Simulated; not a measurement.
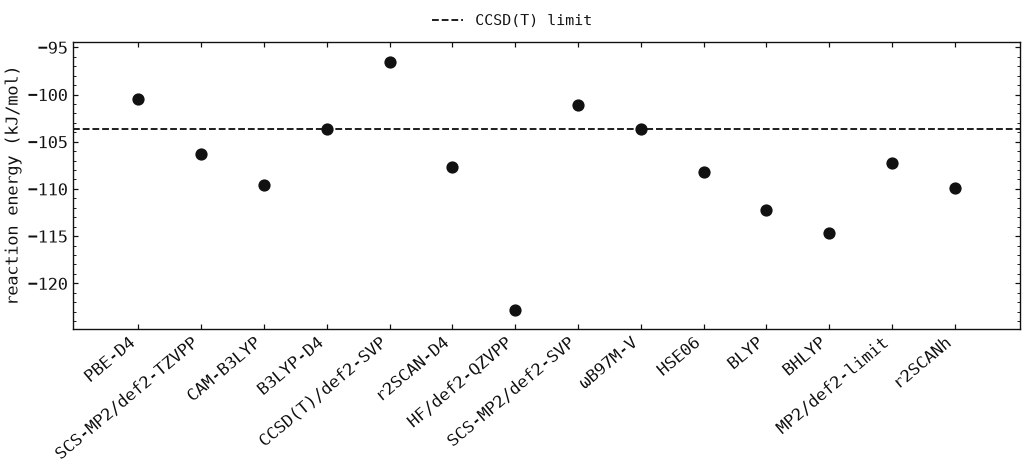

Electronic reaction energy of C₃H₈F₂Si (CC(C)[SiH](F)F) + HCl (Cl) → SiHClF₂ (F[SiH](F)Cl) + C₃H₈ (CCC) (SMILES in brackets) at several levels (functionals in def2-TZVPP unless a basis is named), isolated molecules at PBE0-D4 triple-zeta geometries, minima by their frequencies, no zero-point or thermal terms. The line is frozen-core CCSD(T) at the basis limit (MP2 extrapolated from triple and quadruple zeta, plus CCSD(T) less MP2 in a smaller set). No dispersion term is added to CAM-B3LYP, HSE06, BLYP, BHLYP and r2SCANh. The distance of SCS-MP2/def2-TZVPP, CCSD(T)/def2-SVP and SCS-MP2/def2-SVP to the limit includes basis error.

### Which level comes closest to the line (CCSD(T) limit), and which misses most?

Closest ωB97M-V (−103.7 kJ/mol) and B3LYP-D4 (−103.7 kJ/mol), against −103.7 kJ/mol; farthest HF/def2-QZVPP (−122.8 kJ/mol).

### What range do the values span, the line included?

From −122.8 kJ/mol (HF/def2-QZVPP) to −96.5 kJ/mol (CCSD(T)/def2-SVP).

Caveats: one conformer of each flexible molecule.
